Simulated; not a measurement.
**CH3FO3W (SMILES C[O][W](=[O])(=[O])[F]): density, localisation and related maps**

Input

```
crystal:
  periodic: [false, false, false]
  atoms:
    - {symbol: C, position_ang: [0.112470, -1.316589, 0.894926]}
    - {symbol: O, position_ang: [-0.452026, -0.125103, 0.395648]}
    - {symbol: W, position_ang: [-0.168220, 1.241476, -0.812141]}
    - {symbol: O, position_ang: [-1.041093, 0.918134, -2.238160]}
    - {symbol: O, position_ang: [1.482008, 1.269798, -1.224283]}
    - {symbol: F, position_ang: [-0.684197, 2.883837, -0.102480]}
    - {symbol: H, position_ang: [-0.171039, -1.416443, 1.943811]}
    - {symbol: H, position_ang: [-0.279144, -2.166252, 0.332095]}
    - {symbol: H, position_ang: [1.201240, -1.288858, 0.810583]}
basis:
  gaussian: {orbitals: def2-TZVPP}
hamiltonian: {xc: pbe0, dispersion: d4}
output: {orbitals: {seedname: orbitals}}
```

Command:

```sh
dft run in.yaml --threads 4 --pin off --events-out ev --progress --plain --max-ram 10444MiB
```

Geometry: PBE0-D4/def2-TZVP; core potentials replace the inner electrons of W.

All numbers below come from RKS PBE0-D4/def2-TZVPP.

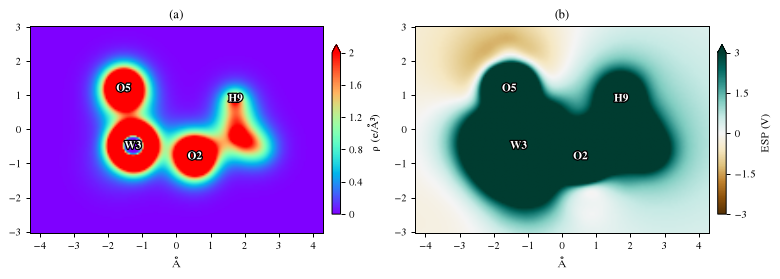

Figure 1. (a) electron density; (b) electrostatic potential on the plane of atoms O2, W3 and O5.

Question: Read the bonding off the picture.

Answer: The section cuts through O, W and H sites.
W–O (1.70 Å): the density is about 1.9 e/Å³ at the midpoint.
W–O (1.85 Å): ρ at the midpoint is about 1.2 e/Å³.
In this plane, outside the dense part of the molecule, the potential is most negative (−1.4 V) near O5.

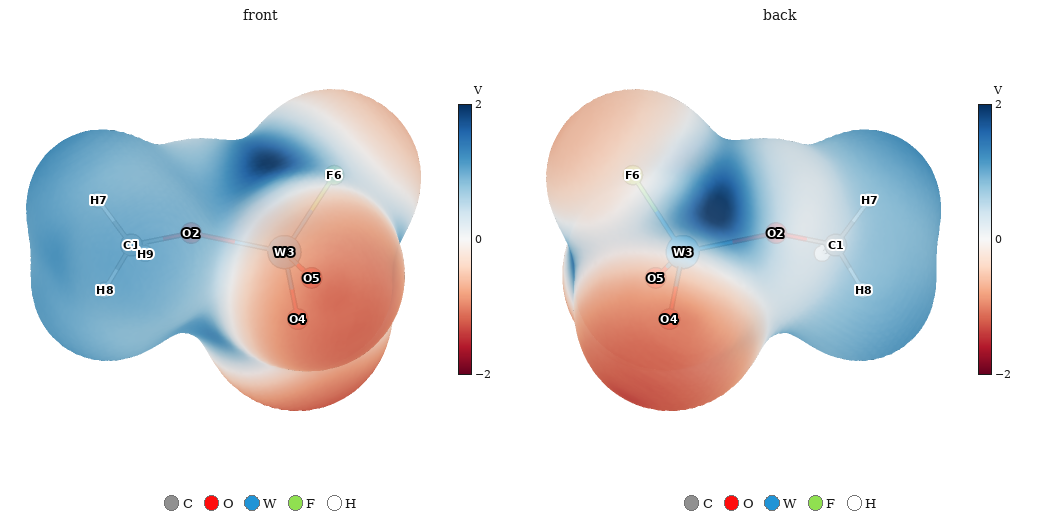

Figure 2. The electrostatic potential painted on the density surface at 0.001 e/bohr³, seen from the front and from behind; the colour scale runs from red (negative) to blue (positive).

Question: Which sites attract a positive test charge, and which a negative one?

Answer: A positive charge is drawn to the negative regions and a negative charge to the positive ones. The most negative region (about −1.3 V, or −30 kcal/mol for a unit charge) lies over O4, the most positive (about +1.9 V, or +44 kcal/mol for a unit charge) over W3. O4 is a likely acceptor of a hydrogen bond.

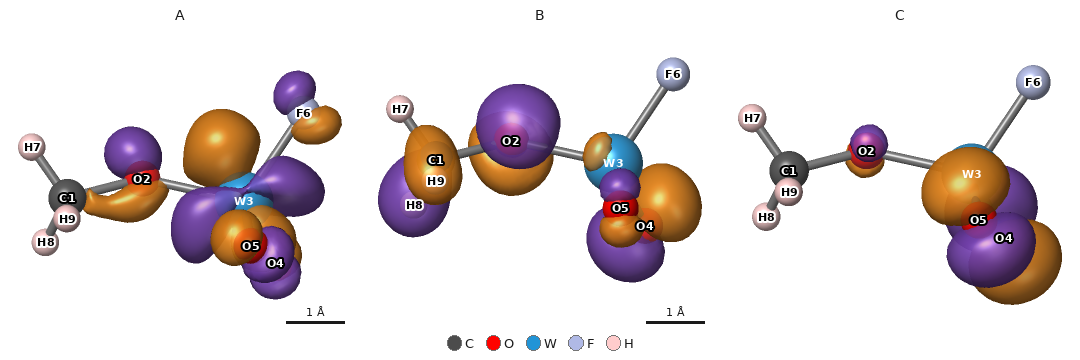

Figure 3. Three frontier orbitals at ±0.15 Å⁻³ᐟ² (orange and purple are the two phases), in no order.

Question: Which picture is the HOMO−1, the HOMO and the LUMO?

Answer: B is the HOMO−1 (−9.43 eV). It lies mainly on O2 (about 40 %), O4 (about 30 %), C1 (about 10 %), W3 (about 10 %) and H8 (about 5 %). C is the HOMO (−9.07 eV). By Hirshfeld shares it lies mainly on O4 (about 45 %) and O5 (about 40 %); largely a combination of lone pairs on O4 and O5. A is the LUMO (−1.76 eV). Its weight (Hirshfeld) is mainly on W3 (about 60 %), O2 (about 10 %), O5 (about 10 %), O4 (about 10 %) and F6 (about 5 %).

Question: What is the HOMO–LUMO gap?

Answer: 7.31 eV between the orbital energies.

The PBE0-D4/def2-TZVPP single point behind this (9 atoms in its input) took 3.3 s of wall time on 4 threads of Arm Neoverse V2. The host was shared, and the program was a development build.
